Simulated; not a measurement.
Run report: C$_{2}$H$_{5}$NSi, molecular dynamics (part 1 of 2)

System: C$_{2}$H$_{5}$NSi, SMILES C#C[SiH2]N.
Method: RKS PBE/6-31G*.

It belongs to a series of runs on one base structure; here: dynamics from the start. Figures and captions count atoms from 1; the log counts them from 0 in places.

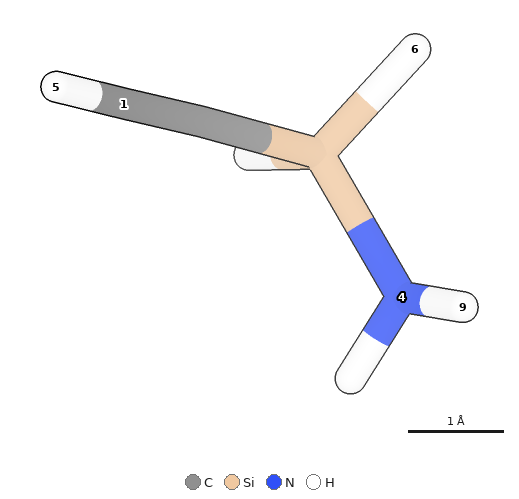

*The structure as given in the input (stick view, seen at a tilt; atoms are numbered from 1 in the order of the input).*

Bond lengths as drawn: C–C 1.23 Å, C–H 1.08 Å, C–Si 1.84 Å, H–N 1.02 Å, H–Si 1.50 Å and N–Si 1.74 Å.

### Input file
```yaml
crystal:
  periodic: [false, false, false]
  atoms:
    - { symbol: C, position_ang: [0.021815, 0.603725, -2.365407] }
    - { symbol: C, position_ang: [0.223222, 0.470499, -1.162158] }
    - { symbol: Si, position_ang: [0.479618, 0.231337, 0.647808] }
    - { symbol: "N", position_ang: [-0.614838, -0.861875, 1.453523] }
    - { symbol: H, position_ang: [-0.14547, 0.728554, -3.421094] }
    - { symbol: H, position_ang: [0.329146, 1.567919, 1.304984] }
    - { symbol: H, position_ang: [1.861962, -0.310215, 0.839687] }
    - { symbol: H, position_ang: [-0.559547, -1.849, 1.19486] }
    - { symbol: H, position_ang: [-1.595918, -0.580945, 1.507797] }
basis:
  gaussian: { orbitals: "6-31G*" }
hamiltonian:
  xc: pbe
md:
  timestep: 0.25
  n_steps: 150
  ensemble: nvt_nose_hoover
  temperature: 1000.0
  initial_velocities: maxwell_boltzmann
  seed: 827655
  nose_hoover: { tau: 20.0, chain_length: 5 }
scf:
  lower_state_search: "off"
```

Run as:
```bash
dft run input.yaml --threads 1 --pin off --max-ram 2048MiB --backend cpu --events-out ev --progress --plain --runs-dir out
```

### The program's output
```
Engine: dft, aarch64-unknown-linux-gnu
Functional definition: PBE
  parameter kappa = 0.804
  parameter beta = 0.06672455060314922
  exchange = pbe_x(kappa = kappa, mu = beta*pi^2/3)
  correlation = pbe_c(beta = beta)
these checks for a lower state are left out or cut short: stability, starts, cluster_reference, orbital_swaps, neighbouring_geometries, increment
932 factors; their error is unknown
mean field evaluation 1: about -11501.9094 eV, gradient 6.9e1 eV
mean field evaluation 2: about -11477.8430 eV, gradient 1.1e2 eV
mean field evaluation 4: about -11511.7800 eV, gradient 1.5e1 eV
mean field evaluation 8: about -11512.3593 eV, gradient 2.4e-1 eV
mean field evaluation 16: about -11512.3003 eV, gradient 1.0e-3 eV
mean field -11512.30033206 eV, -423.0692338858 hartree, gradient 1.6e-6 eV, S^2 0.000000; 0 other end points of the search recorded, 0 dependent functions left out
the calculation of the forces begins
reference -11512.30036465 eV, -423.0692350836 hartree; 19, 19 occupied and 55, 55 virtual orbitals, 932 factors
md step     0: t =     0.00 fs  T =  1000.0 K  F+E_penalty+E_count = -11512.30033206 eV  E_kin = 0.904820 eV  conserved = -11511.39551207 eV  (18 SCF iters)
these checks for a lower state are left out or cut short: stability, starts, cluster_reference, orbital_swaps, neighbouring_geometries, increment
932 factors; their error is unknown
mean field -11512.29569720 eV, -423.0690635577 hartree, gradient 2.4e-6 eV, S^2 0.000000; 0 other end points of the search recorded, 0 dependent functions left out
the calculation of the forces begins
reference -11512.29572978 eV, -423.0690647550 hartree; 19, 19 occupied and 55, 55 virtual orbitals, 932 factors
md step     1: t =     0.25 fs  T =   994.9 K  F+E_penalty+E_count = -11512.29569720 eV  E_kin = 0.900249 eV  conserved = -11511.39544790 eV  (21 SCF iters)
[... from here on the SCF iterations and repeated set-up lines of each step are left out, up to the last step ...]
md step     2: t =     0.50 fs  T =   980.4 K  F+E_penalty+E_count = -11512.28239622 eV  E_kin = 0.887048 eV  conserved = -11511.39535017 eV  (21 SCF iters)
md step     3: t =     0.75 fs  T =   957.8 K  F+E_penalty+E_count = -11512.26183211 eV  E_kin = 0.866609 eV  conserved = -11511.39523319 eV  (21 SCF iters)
md step     4: t =     1.00 fs  T =   929.1 K  F+E_penalty+E_count = -11512.23574351 eV  E_kin = 0.840662 eV  conserved = -11511.39510944 eV  (21 SCF iters)
md step     5: t =     1.25 fs  T =   896.4 K  F+E_penalty+E_count = -11512.20600987 eV  E_kin = 0.811086 eV  conserved = -11511.39498837 eV  (21 SCF iters)
md step     6: t =     1.50 fs  T =   861.8 K  F+E_penalty+E_count = -11512.17449638 eV  E_kin = 0.779745 eV  conserved = -11511.39487695 eV  (21 SCF iters)
md step     7: t =     1.75 fs  T =   827.1 K  F+E_penalty+E_count = -11512.14293874 eV  E_kin = 0.748376 eV  conserved = -11511.39477982 eV  (21 SCF iters)
md step     8: t =     2.00 fs  T =   794.1 K  F+E_penalty+E_count = -11512.11286426 eV  E_kin = 0.718509 eV  conserved = -11511.39469995 eV  (21 SCF iters)
md step     9: t =     2.25 fs  T =   764.1 K  F+E_penalty+E_count = -11512.08554082 eV  E_kin = 0.691416 eV  conserved = -11511.39463847 eV  (21 SCF iters)
md step    10: t =     2.50 fs  T =   738.4 K  F+E_penalty+E_count = -11512.06194861 eV  E_kin = 0.668078 eV  conserved = -11511.39459626 eV  (22 SCF iters)
md step    11: t =     2.75 fs  T =   717.5 K  F+E_penalty+E_count = -11512.04276387 eV  E_kin = 0.649176 eV  conserved = -11511.39457328 eV  (22 SCF iters)
md step    12: t =     3.00 fs  T =   701.9 K  F+E_penalty+E_count = -11512.02835382 eV  E_kin = 0.635080 eV  conserved = -11511.39457004 eV  (22 SCF iters)
md step    13: t =     3.25 fs  T =   691.7 K  F+E_penalty+E_count = -11512.01877433 eV  E_kin = 0.625848 eV  conserved = -11511.39458606 eV  (22 SCF iters)
md step    14: t =     3.50 fs  T =   686.6 K  F+E_penalty+E_count = -11512.01377454 eV  E_kin = 0.621234 eV  conserved = -11511.39462088 eV  (22 SCF iters)
md step    15: t =     3.75 fs  T =   686.0 K  F+E_penalty+E_count = -11512.01280518 eV  E_kin = 0.620693 eV  conserved = -11511.39467379 eV  (22 SCF iters)
md step    16: t =     4.00 fs  T =   689.0 K  F+E_penalty+E_count = -11512.01503414 eV  E_kin = 0.623397 eV  conserved = -11511.39474319 eV  (22 SCF iters)
md step    17: t =     4.25 fs  T =   694.4 K  F+E_penalty+E_count = -11512.01937452 eV  E_kin = 0.628263 eV  conserved = -11511.39482645 eV  (22 SCF iters)
md step    18: t =     4.50 fs  T =   700.7 K  F+E_penalty+E_count = -11512.02453058 eV  E_kin = 0.634003 eV  conserved = -11511.39491948 eV  (22 SCF iters)
md step    19: t =     4.75 fs  T =   706.4 K  F+E_penalty+E_count = -11512.02906844 eV  E_kin = 0.639189 eV  conserved = -11511.39501570 eV  (22 SCF iters)
md step    20: t =     5.00 fs  T =   709.9 K  F+E_penalty+E_count = -11512.03152016 eV  E_kin = 0.642359 eV  conserved = -11511.39510683 eV  (22 SCF iters)
md step    21: t =     5.25 fs  T =   709.7 K  F+E_penalty+E_count = -11512.03052130 eV  E_kin = 0.642159 eV  conserved = -11511.39518163 eV  (22 SCF iters)
md step    22: t =     5.50 fs  T =   704.6 K  F+E_penalty+E_count = -11512.02498368 eV  E_kin = 0.637506 eV  conserved = -11511.39522771 eV  (22 SCF iters)
md step    23: t =     5.75 fs  T =   693.8 K  F+E_penalty+E_count = -11512.01428573 eV  E_kin = 0.627785 eV  conserved = -11511.39523268 eV  (22 SCF iters)
md step    24: t =     6.00 fs  T =   677.5 K  F+E_penalty+E_count = -11511.99845414 eV  E_kin = 0.613024 eV  conserved = -11511.39518775 eV  (22 SCF iters)
md step    25: t =     6.25 fs  T =   656.5 K  F+E_penalty+E_count = -11511.97828952 eV  E_kin = 0.594019 eV  conserved = -11511.39509092 eV  (22 SCF iters)
md step    26: t =     6.50 fs  T =   632.6 K  F+E_penalty+E_count = -11511.95538277 eV  E_kin = 0.572347 eV  conserved = -11511.39495066 eV  (22 SCF iters)
md step    27: t =     6.75 fs  T =   608.1 K  F+E_penalty+E_count = -11511.93197187 eV  E_kin = 0.550221 eV  conserved = -11511.39478737 eV  (22 SCF iters)
md step    28: t =     7.00 fs  T =   585.9 K  F+E_penalty+E_count = -11511.91062035 eV  E_kin = 0.530175 eV  conserved = -11511.39463154 eV  (22 SCF iters)
md step    29: t =     7.25 fs  T =   568.7 K  F+E_penalty+E_count = -11511.89375113 eV  E_kin = 0.514606 eV  conserved = -11511.39451695 eV  (22 SCF iters)
md step    30: t =     7.50 fs  T =   558.4 K  F+E_penalty+E_count = -11511.88313350 eV  E_kin = 0.505264 eV  conserved = -11511.39447175 eV  (22 SCF iters)
md step    31: t =     7.75 fs  T =   555.7 K  F+E_penalty+E_count = -11511.87946015 eV  E_kin = 0.502845 eV  conserved = -11511.39450929 eV  (22 SCF iters)
md step    32: t =     8.00 fs  T =   560.1 K  F+E_penalty+E_count = -11511.88214703 eV  E_kin = 0.506788 eV  conserved = -11511.39462348 eV  (22 SCF iters)
md step    33: t =     8.25 fs  T =   569.6 K  F+E_penalty+E_count = -11511.88942554 eV  E_kin = 0.515365 eV  conserved = -11511.39479023 eV  (22 SCF iters)
md step    34: t =     8.50 fs  T =   581.4 K  F+E_penalty+E_count = -11511.89870344 eV  E_kin = 0.526028 eV  conserved = -11511.39497503 eV  (22 SCF iters)
md step    35: t =     8.75 fs  T =   592.3 K  F+E_penalty+E_count = -11511.90708503 eV  E_kin = 0.535921 eV  conserved = -11511.39514286 eV  (22 SCF iters)
md step    36: t =     9.00 fs  T =   599.5 K  F+E_penalty+E_count = -11511.91190479 eV  E_kin = 0.542400 eV  conserved = -11511.39526658 eV  (22 SCF iters)
md step    37: t =     9.25 fs  T =   600.6 K  F+E_penalty+E_count = -11511.91114759 eV  E_kin = 0.543452 eV  conserved = -11511.39533134 eV  (22 SCF iters)
md step    38: t =     9.50 fs  T =   594.5 K  F+E_penalty+E_count = -11511.90368672 eV  E_kin = 0.537932 eV  conserved = -11511.39533540 eV  (22 SCF iters)
md step    39: t =     9.75 fs  T =   580.9 K  F+E_penalty+E_count = -11511.88933076 eV  E_kin = 0.525616 eV  conserved = -11511.39528632 eV  (22 SCF iters)
md step    40: t =    10.00 fs  T =   560.5 K  F+E_penalty+E_count = -11511.86872132 eV  E_kin = 0.507108 eV  conserved = -11511.39519741 eV  (22 SCF iters)
md step    41: t =    10.25 fs  T =   534.5 K  F+E_penalty+E_count = -11511.84313831 eV  E_kin = 0.483648 eV  conserved = -11511.39508399 eV  (22 SCF iters)
md step    42: t =    10.50 fs  T =   505.0 K  F+E_penalty+E_count = -11511.81426962 eV  E_kin = 0.456892 eV  conserved = -11511.39496053 eV  (22 SCF iters)
md step    43: t =    10.75 fs  T =   473.8 K  F+E_penalty+E_count = -11511.78398828 eV  E_kin = 0.428685 eV  conserved = -11511.39483920 eV  (22 SCF iters)
md step    44: t =    11.00 fs  T =   443.0 K  F+E_penalty+E_count = -11511.75416235 eV  E_kin = 0.400878 eV  conserved = -11511.39472907 eV  (22 SCF iters)
md step    45: t =    11.25 fs  T =   414.6 K  F+E_penalty+E_count = -11511.72650910 eV  E_kin = 0.375183 eV  conserved = -11511.39463609 eV  (22 SCF iters)
md step    46: t =    11.50 fs  T =   390.2 K  F+E_penalty+E_count = -11511.70249460 eV  E_kin = 0.353069 eV  conserved = -11511.39456370 eV  (22 SCF iters)
md step    47: t =    11.75 fs  T =   371.0 K  F+E_penalty+E_count = -11511.68327308 eV  E_kin = 0.335704 eV  conserved = -11511.39451341 eV  (22 SCF iters)
md step    48: t =    12.00 fs  T =   358.0 K  F+E_penalty+E_count = -11511.66965797 eV  E_kin = 0.323924 eV  conserved = -11511.39448520 eV  (22 SCF iters)
md step    49: t =    12.25 fs  T =   351.7 K  F+E_penalty+E_count = -11511.66211584 eV  E_kin = 0.318224 eV  conserved = -11511.39447824 eV  (22 SCF iters)
md step    50: t =    12.50 fs  T =   352.3 K  F+E_penalty+E_count = -11511.66077434 eV  E_kin = 0.318766 eV  conserved = -11511.39449143 eV  (22 SCF iters)
md step    51: t =    12.75 fs  T =   359.6 K  F+E_penalty+E_count = -11511.66543677 eV  E_kin = 0.325393 eV  conserved = -11511.39452389 eV  (22 SCF iters)
md step    52: t =    13.00 fs  T =   373.2 K  F+E_penalty+E_count = -11511.67559705 eV  E_kin = 0.337639 eV  conserved = -11511.39457419 eV  (22 SCF iters)
md step    53: t =    13.25 fs  T =   392.1 K  F+E_penalty+E_count = -11511.69045602 eV  E_kin = 0.354744 eV  conserved = -11511.39464170 eV  (22 SCF iters)
md step    54: t =    13.50 fs  T =   415.2 K  F+E_penalty+E_count = -11511.70893523 eV  E_kin = 0.375666 eV  conserved = -11511.39472574 eV  (22 SCF iters)
md step    55: t =    13.75 fs  T =   441.1 K  F+E_penalty+E_count = -11511.72969455 eV  E_kin = 0.399095 eV  conserved = -11511.39482480 eV  (22 SCF iters)
md step    56: t =    14.00 fs  T =   468.0 K  F+E_penalty+E_count = -11511.75116083 eV  E_kin = 0.423481 eV  conserved = -11511.39493578 eV  (22 SCF iters)
md step    57: t =    14.25 fs  T =   494.1 K  F+E_penalty+E_count = -11511.77157861 eV  E_kin = 0.447082 eV  conserved = -11511.39505396 eV  (22 SCF iters)
md step    58: t =    14.50 fs  T =   517.3 K  F+E_penalty+E_count = -11511.78909336 eV  E_kin = 0.468045 eV  conserved = -11511.39517140 eV  (22 SCF iters)
md step    59: t =    14.75 fs  T =   535.5 K  F+E_penalty+E_count = -11511.80188210 eV  E_kin = 0.484535 eV  conserved = -11511.39527660 eV  (22 SCF iters)
md step    60: t =    15.00 fs  T =   547.0 K  F+E_penalty+E_count = -11511.80833822 eV  E_kin = 0.494923 eV  conserved = -11511.39535446 eV  (22 SCF iters)
md step    61: t =    15.25 fs  T =   550.4 K  F+E_penalty+E_count = -11511.80730896 eV  E_kin = 0.498020 eV  conserved = -11511.39538751 eV  (22 SCF iters)
md step    62: t =    15.50 fs  T =   545.2 K  F+E_penalty+E_count = -11511.79836437 eV  E_kin = 0.493353 eV  conserved = -11511.39535882 eV  (22 SCF iters)
md step    63: t =    15.75 fs  T =   532.1 K  F+E_penalty+E_count = -11511.78205131 eV  E_kin = 0.481412 eV  conserved = -11511.39525703 eV  (22 SCF iters)
md step    64: t =    16.00 fs  T =   512.6 K  F+E_penalty+E_count = -11511.76005763 eV  E_kin = 0.463826 eV  conserved = -11511.39508222 eV  (22 SCF iters)
md step    65: t =    16.25 fs  T =   490.0 K  F+E_penalty+E_count = -11511.73519643 eV  E_kin = 0.443350 eV  conserved = -11511.39485135 eV  (22 SCF iters)
md step    66: t =    16.50 fs  T =   468.2 K  F+E_penalty+E_count = -11511.71113295 eV  E_kin = 0.423598 eV  conserved = -11511.39459935 eV  (22 SCF iters)
md step    67: t =    16.75 fs  T =   451.5 K  F+E_penalty+E_count = -11511.69183800 eV  E_kin = 0.408512 eV  conserved = -11511.39437457 eV  (22 SCF iters)
md step    68: t =    17.00 fs  T =   443.9 K  F+E_penalty+E_count = -11511.68084528 eV  E_kin = 0.401634 eV  conserved = -11511.39422641 eV  (22 SCF iters)
md step    69: t =    17.25 fs  T =   448.0 K  F+E_penalty+E_count = -11511.68049474 eV  E_kin = 0.405359 eV  conserved = -11511.39418925 eV  (22 SCF iters)
md step    70: t =    17.50 fs  T =   464.6 K  F+E_penalty+E_count = -11511.69139476 eV  E_kin = 0.420397 eV  conserved = -11511.39427106 eV  (22 SCF iters)
md step    71: t =    17.75 fs  T =   492.5 K  F+E_penalty+E_count = -11511.71228578 eV  E_kin = 0.445625 eV  conserved = -11511.39444943 eV  (22 SCF iters)
md step    72: t =    18.00 fs  T =   528.7 K  F+E_penalty+E_count = -11511.74035949 eV  E_kin = 0.478374 eV  conserved = -11511.39467977 eV  (22 SCF iters)
md step    73: t =    18.25 fs  T =   569.2 K  F+E_penalty+E_count = -11511.77192110 eV  E_kin = 0.515067 eV  conserved = -11511.39490999 eV  (22 SCF iters)
md step    74: t =    18.50 fs  T =   610.0 K  F+E_penalty+E_count = -11511.80317722 eV  E_kin = 0.551983 eV  conserved = -11511.39509629 eV  (22 SCF iters)
md step    75: t =    18.75 fs  T =   647.6 K  F+E_penalty+E_count = -11511.83091985 eV  E_kin = 0.585925 eV  conserved = -11511.39521257 eV  (22 SCF iters)
md step    76: t =    19.00 fs  T =   679.3 K  F+E_penalty+E_count = -11511.85295662 eV  E_kin = 0.614661 eV  conserved = -11511.39525270 eV  (22 SCF iters)
md step    77: t =    19.25 fs  T =   704.1 K  F+E_penalty+E_count = -11511.86824586 eV  E_kin = 0.637074 eV  conserved = -11511.39522639 eV  (21 SCF iters)
md step    78: t =    19.50 fs  T =   721.8 K  F+E_penalty+E_count = -11511.87678641 eV  E_kin = 0.653067 eV  conserved = -11511.39515256 eV  (21 SCF iters)
md step    79: t =    19.75 fs  T =   733.1 K  F+E_penalty+E_count = -11511.87935728 eV  E_kin = 0.663324 eV  conserved = -11511.39505272 eV  (21 SCF iters)
md step    80: t =    20.00 fs  T =   739.4 K  F+E_penalty+E_count = -11511.87720507 eV  E_kin = 0.669008 eV  conserved = -11511.39494594 eV  (22 SCF iters)
md step    81: t =    20.25 fs  T =   742.1 K  F+E_penalty+E_count = -11511.87175448 eV  E_kin = 0.671480 eV  conserved = -11511.39484631 eV  (22 SCF iters)
md step    82: t =    20.50 fs  T =   742.8 K  F+E_penalty+E_count = -11511.86438592 eV  E_kin = 0.672077 eV  conserved = -11511.39476271 eV  (22 SCF iters)
md step    83: t =    20.75 fs  T =   742.7 K  F+E_penalty+E_count = -11511.85629304 eV  E_kin = 0.671970 eV  conserved = -11511.39469829 eV  (22 SCF iters)
md step    84: t =    21.00 fs  T =   742.8 K  F+E_penalty+E_count = -11511.84841790 eV  E_kin = 0.672092 eV  conserved = -11511.39465248 eV  (22 SCF iters)
md step    85: t =    21.25 fs  T =   743.9 K  F+E_penalty+E_count = -11511.84144365 eV  E_kin = 0.673132 eV  conserved = -11511.39462269 eV  (22 SCF iters)
md step    86: t =    21.50 fs  T =   746.6 K  F+E_penalty+E_count = -11511.83582255 eV  E_kin = 0.675554 eV  conserved = -11511.39460550 eV  (22 SCF iters)
md step    87: t =    21.75 fs  T =   751.1 K  F+E_penalty+E_count = -11511.83181900 eV  E_kin = 0.679637 eV  conserved = -11511.39459791 eV  (22 SCF iters)
md step    88: t =    22.00 fs  T =   757.6 K  F+E_penalty+E_count = -11511.82954927 eV  E_kin = 0.685514 eV  conserved = -11511.39459733 eV  (22 SCF iters)
md step    89: t =    22.25 fs  T =   766.1 K  F+E_penalty+E_count = -11511.82901032 eV  E_kin = 0.693197 eV  conserved = -11511.39460319 eV  (22 SCF iters)
md step    90: t =    22.50 fs  T =   776.5 K  F+E_penalty+E_count = -11511.83008831 eV  E_kin = 0.702585 eV  conserved = -11511.39461590 eV  (22 SCF iters)
md step    91: t =    22.75 fs  T =   788.5 K  F+E_penalty+E_count = -11511.83255125 eV  E_kin = 0.713456 eV  conserved = -11511.39463712 eV  (22 SCF iters)
md step    92: t =    23.00 fs  T =   801.8 K  F+E_penalty+E_count = -11511.83602715 eV  E_kin = 0.725441 eV  conserved = -11511.39466854 eV  (22 SCF iters)
md step    93: t =    23.25 fs  T =   815.6 K  F+E_penalty+E_count = -11511.83997802 eV  E_kin = 0.738001 eV  conserved = -11511.39471196 eV  (22 SCF iters)
md step    94: t =    23.50 fs  T =   829.3 K  F+E_penalty+E_count = -11511.84367690 eV  E_kin = 0.750400 eV  conserved = -11511.39476842 eV  (22 SCF iters)
md step    95: t =    23.75 fs  T =   841.8 K  F+E_penalty+E_count = -11511.84619924 eV  E_kin = 0.761696 eV  conserved = -11511.39483631 eV  (22 SCF iters)
md step    96: t =    24.00 fs  T =   851.8 K  F+E_penalty+E_count = -11511.84644517 eV  E_kin = 0.770762 eV  conserved = -11511.39491223 eV  (22 SCF iters)
md step    97: t =    24.25 fs  T =   858.0 K  F+E_penalty+E_count = -11511.84320079 eV  E_kin = 0.776349 eV  conserved = -11511.39498968 eV  (22 SCF iters)
md step    98: t =    24.50 fs  T =   859.0 K  F+E_penalty+E_count = -11511.83525193 eV  E_kin = 0.777197 eV  conserved = -11511.39505740 eV  (22 SCF iters)
md step    99: t =    24.75 fs  T =   853.4 K  F+E_penalty+E_count = -11511.82156002 eV  E_kin = 0.772215 eV  conserved = -11511.39510085 eV  (22 SCF iters)
md step   100: t =    25.00 fs  T =   840.7 K  F+E_penalty+E_count = -11511.80149090 eV  E_kin = 0.760714 eV  conserved = -11511.39510321 eV  (22 SCF iters)
md step   101: t =    25.25 fs  T =   820.8 K  F+E_penalty+E_count = -11511.77507428 eV  E_kin = 0.742666 eV  conserved = -11511.39504859 eV  (22 SCF iters)
md step   102: t =    25.50 fs  T =   794.6 K  F+E_penalty+E_count = -11511.74324293 eV  E_kin = 0.718950 eV  conserved = -11511.39492730 eV  (22 SCF iters)
md step   103: t =    25.75 fs  T =   764.2 K  F+E_penalty+E_count = -11511.70797309 eV  E_kin = 0.691496 eV  conserved = -11511.39474107 eV  (22 SCF iters)
md step   104: t =    26.00 fs  T =   733.0 K  F+E_penalty+E_count = -11511.67223853 eV  E_kin = 0.663241 eV  conserved = -11511.39450888 eV  (22 SCF iters)
md step   105: t =    26.25 fs  T =   704.9 K  F+E_penalty+E_count = -11511.63970488 eV  E_kin = 0.637834 eV  conserved = -11511.39426791 eV  (22 SCF iters)
md step   106: t =    26.50 fs  T =   684.2 K  F+E_penalty+E_count = -11511.61415727 eV  E_kin = 0.619068 eV  conserved = -11511.39406672 eV  (22 SCF iters)
md step   107: t =    26.75 fs  T =   674.3 K  F+E_penalty+E_count = -11511.59875584 eV  E_kin = 0.610146 eV  conserved = -11511.39395199 eV  (22 SCF iters)
md step   108: t =    27.00 fs  T =   677.4 K  F+E_penalty+E_count = -11511.59531344 eV  E_kin = 0.612964 eV  conserved = -11511.39395444 eV  (22 SCF iters)
md step   109: t =    27.25 fs  T =   693.6 K  F+E_penalty+E_count = -11511.60382190 eV  E_kin = 0.627625 eV  conserved = -11511.39407623 eV  (22 SCF iters)
md step   110: t =    27.50 fs  T =   721.0 K  F+E_penalty+E_count = -11511.62240332 eV  E_kin = 0.652381 eV  conserved = -11511.39428976 eV  (22 SCF iters)
md step   111: t =    27.75 fs  T =   756.0 K  F+E_penalty+E_count = -11511.64771152 eV  E_kin = 0.684003 eV  conserved = -11511.39454680 eV  (22 SCF iters)
md step   112: t =    28.00 fs  T =   794.1 K  F+E_penalty+E_count = -11511.67565110 eV  E_kin = 0.718476 eV  conserved = -11511.39479450 eV  (22 SCF iters)
```

Run time: the PBE/6-31G* dynamics run behind this (9 atoms in its input) took 3.1 min (wall time) on one thread of Arm Neoverse V2, with a peak memory of 0.095 GiB. The host was shared with other jobs. The program was a development build.
